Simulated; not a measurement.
# CaScSi3: from a guess to a relaxed structure

The task: take a trial cell of CaScSi3 to zero force and stress.

Computed with an electronic-structure code (DFT PBE, scalar-relativistic, plane waves, PAW, unless a step's input says otherwise).

## Step 1: The starting structure

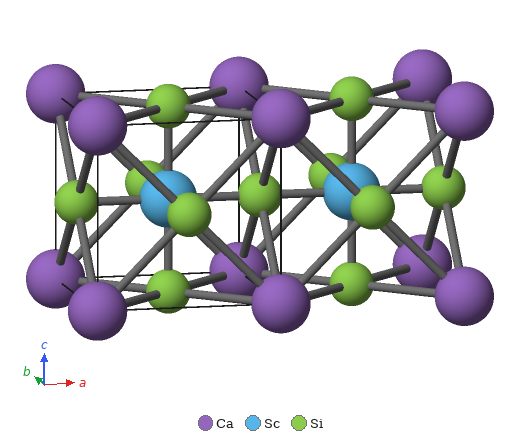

Start, viewed slightly off an axis; calcium purple, scandium blue, silicon green. 2×1×1 cells are drawn. Atoms on the faces are drawn again on the opposite ones.

As a file:

```cif
data_structure
_symmetry_space_group_name_H-M 'P 1'
_symmetry_Int_Tables_number 1
_cell_length_a 4.2953
_cell_length_b 4.2953
_cell_length_c 4.2953
_cell_angle_alpha 90.000
_cell_angle_beta 90.000
_cell_angle_gamma 90.000
_cell_volume 79.24
loop_
_atom_site_label
_atom_site_type_symbol
_atom_site_fract_x
_atom_site_fract_y
_atom_site_fract_z
_atom_site_occupancy
Ca1 Ca 0.00000 0.00000 0.00000 1
Sc1 Sc 0.50000 0.50000 0.50000 1
Si1 Si 0.00000 0.50000 0.50000 1
Si2 Si 0.50000 0.00000 0.50000 1
Si3 Si 0.50000 0.50000 0.00000 1
```

The cell is invented: species swapped into a database cell of PrBPd3 (Pm-3m, No. 221), with Ca on the Pr sites, Sc on the B sites and Si on the Pd sites. Its size is a rough estimate.

## Step 2: Probe: one point on a coarse mesh

Input file input.yaml:

```yaml
crystal:
  lattice:
    - [4.29525537, 0.0, 0.0]
    - [0.0, 4.29525537, 0.0]
    - [0.0, 0.0, 4.29525537]
  atoms:
    - { symbol: Ca, position: [0.0, 0.0, 0.0] }
    - { symbol: Sc, position: [0.5, 0.5, 0.5] }
    - { symbol: Si, position: [0.0, 0.5, 0.5] }
    - { symbol: Si, position: [0.5, 0.0, 0.5] }
    - { symbol: Si, position: [0.5, 0.5, 0.0] }
basis:
  ecutwfc: 420
kpoints:
  mp_grid: { grid: [4, 4, 4] }
hamiltonian:
  xc: pbe
scf:
  occupations: { method: gaussian, width: 0.1 }
  lower_state_search: "off"
output:
  forces: true
  stress: true
  eigenvalues: true
```

Run with:

```sh
$ dft run input.yaml --threads 1 --pin off --max-ram 2048MiB --backend cpu --events-out ev --progress --plain --runs-dir out
```

The program printed (excerpt; [...] marks lines left out):

```text
Warning: RAYON_NUM_THREADS=1 ignored (pool sized by the plan → 1); use --threads N
[...]
Pseudopotentials: kind: paw
Pseudopotential: Ca, paw, valence charge 10, recommended cutoff 420 eV (normal), Ca.paw
Pseudopotential: Sc, paw, valence charge 11, recommended cutoff 420 eV (normal), Sc.paw
Pseudopotential: Si, paw, valence charge 4, recommended cutoff 420 eV (normal), Si.paw
Functional definition: PBE
[...]
Crystal: 5 atoms, lattice volume = 79.244 Å³
Basis set: ecut = 420 eV, 1551 PW (Γ), exchange–correlation on 60×60×60 points (8 copies of the dense FFT grid, shifted against one another)
Bands: 22, of which v1, the nominal top of the filled ones, is band 17 counted from 1 (16 counted from 0)
Symmetry: 48 space group operations
[...]
SCF converged after 8 iterations
Free energy (F): -5854.633467 eV
[...]
E sigma→0 (E₀):  -5854.618942 eV
Entropy (-TS):   -0.029048 eV (-5.810 meV/atom)
Fermi energy:    11.009886 eV
[...]
--- Forces (eV/Å), atoms counted from 1 ---
  atom   1  Ca    -0.00000000    -0.00000000    -0.00000000
  atom   2  Sc     0.00000000    -0.00000000    -0.00000000
  atom   3  Si     0.00000000     0.00000000     0.00000000
  atom   4  Si    -0.00000000     0.00000000     0.00000000
  atom   5  Si    -0.00000000     0.00000000     0.00000000
[...]
--- Stress (GPa, compression-positive) ---
       42.301584      -0.000000       0.000000
       -0.000000      42.301584       0.000000
        0.000000       0.000000      42.301584
  P = ⅓ Tr σ = 42.3016 GPa (423.016 kbar)
--- Band table (eV; the first three rows and the last of 10) ---
[... band rows left out ...]
[...]
```

It took 1.3 s on 1 thread of Intel Xeon Platinum 8375C at 2.90GHz (Ice Lake), shared host; peak memory 0.39 GiB.

Read-out: pressure 42.3 GPa, largest force 0.00 eV/Å, gap on this mesh none (metal). A guess like this is first relaxed loosely on the coarse mesh.

[end of part 1 of 3]
